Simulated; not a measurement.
Si32C31O: several calculations on one system

### Relaxation

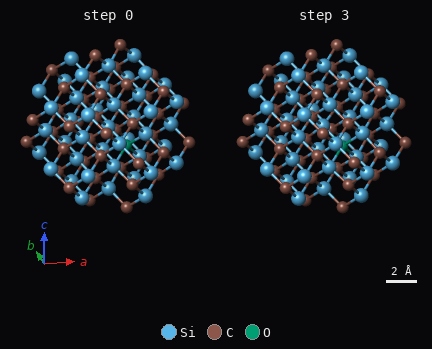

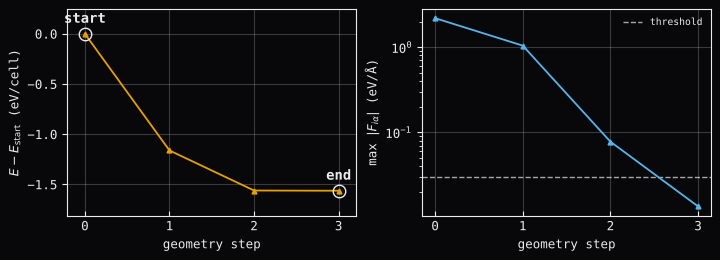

First and last geometry of a relaxation of a defect cell of composition Si32C31O (cell charge +1), with the history of the run. Style: ball-and-stick. Shown: the atoms within 5.8 Å of the atom that moves most (axes of the cell of the calculation), slightly off an axis.

Level of theory: DFT, PBEsol, PAW, plane waves. Settings: plane-wave cutoff 420 eV; k-point mesh 1 × 1 × 1; mesh shifted by (0.25, 0.25, 0.25); collinear spin; atoms relaxed in a fixed cell; force threshold 0.03 eV/Å; at most 80 steps.

What do the curves and the structures tell?

It converged. Over 3 geometry steps the energy falls by 1.562 eV per cell of the calculation. Largest force component: 2.2 eV/Å at the start, 0.013 eV/Å at the end. A Si atom moves most: 0.13 Å along [−3 2 2]. By element the largest moves are Si 0.13 Å, C 0.07 Å, O 0.05 Å. The cell stays as it was. Near-neighbour distances that change, for instance: O–Si 1.861 → 2.023 Å, O–Si 1.892 → 2.027 Å, O–Si 1.922 → 2.033 Å, C–Si 1.913 → 1.843 Å. Bond angles that change, for instance: Si–C–Si 111.4° → 105.9°, Si–C–Si 110.0° → 104.9°, C–Si–O 111.0° → 106.0°.

Limits of the set-up: the cell is charged, on a uniform background, and energies carry no finite-size correction.

### Relaxation

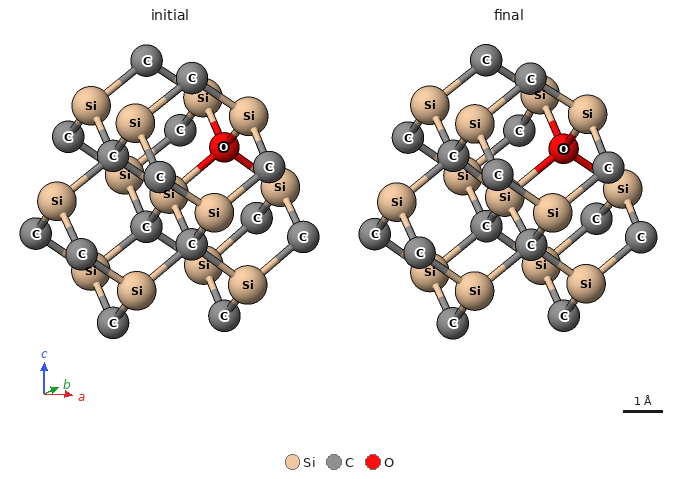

The structure of a defect cell of composition Si$_{32}$C$_{31}$O (cell charge +2) before (left) and after (right) a relaxation, at one scale.

The picture is a ball-and-stick view of the atoms within 4.2 Å of the atom that moves most (axes of the cell of the calculation), seen slightly off an axis.

Method: DFT, PBEsol, PAW, plane waves. Settings: plane-wave cutoff 420 eV; k-point mesh 1 × 1 × 1; mesh shifted by (0.25, 0.25, 0.25); no spin polarisation; atoms relaxed in a fixed cell; force threshold 0.03 eV/Å; at most 80 steps.

### Summarise the run.

The largest move is that of a Si atom, 0.12 Å roughly along [−1 −1 −1]. By element the largest moves are Si 0.12 Å, C 0.07 Å, O 0.04 Å. The lattice vectors keep their values. Near-neighbour distances that change, for instance: O–Si 1.861 → 1.999 Å, O–Si 1.892 → 2.000 Å, O–Si 1.922 → 2.003 Å, C–Si 1.951 → 1.878 Å. Bond angles that change, for instance: Si–C–Si 111.4° → 105.4°, C–Si–O 111.0° → 105.5°, Si–C–Si 109.8° → 105.4°. The energy falls by 1.609 eV per cell of the calculation in 3 accepted moves (4 points after the start). The largest force component goes from 2.3 to 0.011 eV/Å. 1 step only repeated the SCF at the same geometry.

Limits of the set-up: the cell is charged, on a uniform background, and energies carry no finite-size correction.

### Defect

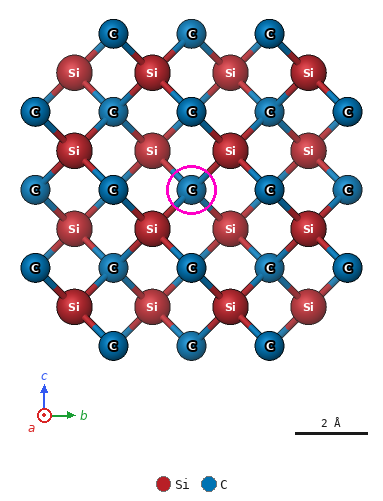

Perfect SiC. A ball-and-stick model of the atoms within 5.4 Å of one point, in a slice 5.0 Å thick across the line of sight, seen along the a axis.

These are results of an electronic-structure code, DFT, PBEsol, PAW, plane waves, not measurements. Set-up: plane-wave cutoff 420 eV; k-point mesh 1 × 1 × 1; mesh shifted by (0.25, 0.25, 0.25); collinear spin. Fermi-Dirac smearing of 0.01 eV. A uniform background neutralises the charged cell. The axes drawn are those of the host's conventional cell.

A carbon atom is replaced by oxygen at the ringed place, in charge state +1. The supercell has 64 sites, and the atoms are relaxed at the host's cell.

Q: How do the neighbours respond?

A: In the host the C atom has 4 Si at 1.89 Å; the O atom ends with 4 Si at 1.96 to 2.03 Å. Of the host's atoms, a silicon atom moves furthest from its site, by 0.13 Å. The cell's net moment is 1.00 μB.

The relaxed defect, seen from the same direction:

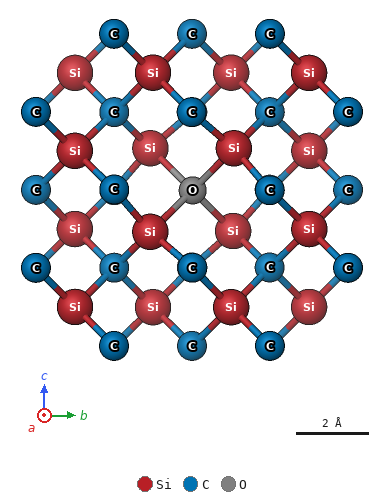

Limits of the set-up: the cell is charged, on a uniform background, and energies carry no finite-size correction.

### Defect

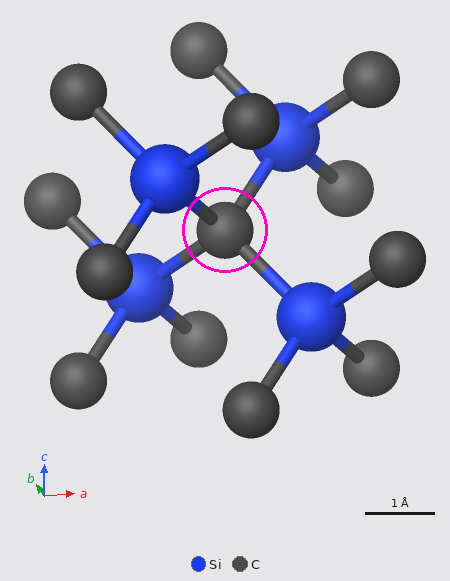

Perfect SiC. The picture is a ball-and-stick view of the atoms within 3.3 Å of one point, seen slightly off an axis.

These are results of DFT, PBEsol, PAW, plane waves, not measurements. Settings: plane-wave cutoff 420 eV; k-point mesh 1 × 1 × 1; mesh shifted by (0.25, 0.25, 0.25); no spin polarisation. Fermi-Dirac smearing of 0.01 eV. A uniform background neutralises the charged cell. The axes drawn are those of the host's conventional cell.

A carbon atom is replaced by oxygen at the ringed place, in charge state +2. The supercell has 64 sites, and the atoms are relaxed at the host's cell.

### How do the neighbours respond?

In the host the C atom has 4 Si at 1.89 Å; the O atom ends with 4 Si at 2.00 Å. Of the host's atoms, a silicon atom moves furthest from its site, by 0.12 Å.

The relaxed defect, seen from the same direction:

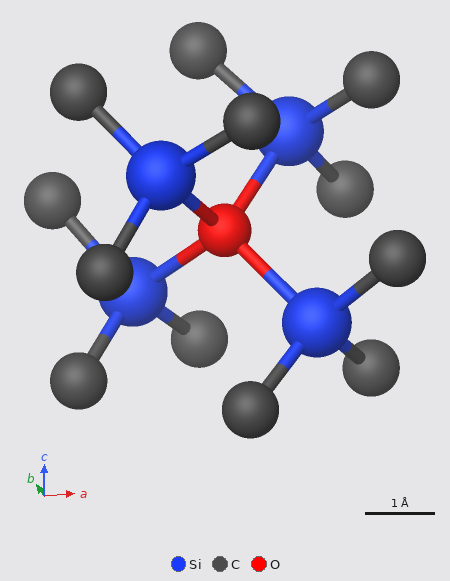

Limits of the set-up: the cell is charged, on a uniform background, and energies carry no finite-size correction.

Time and hardware: of two timed runs behind this (PBEsol relaxation; inputs of 64 atoms), the shorter took 18 s of wall time and the longer 33 s, on 7 threads of Arm Neoverse V2. The machines were shared with other jobs. The program was a development build.
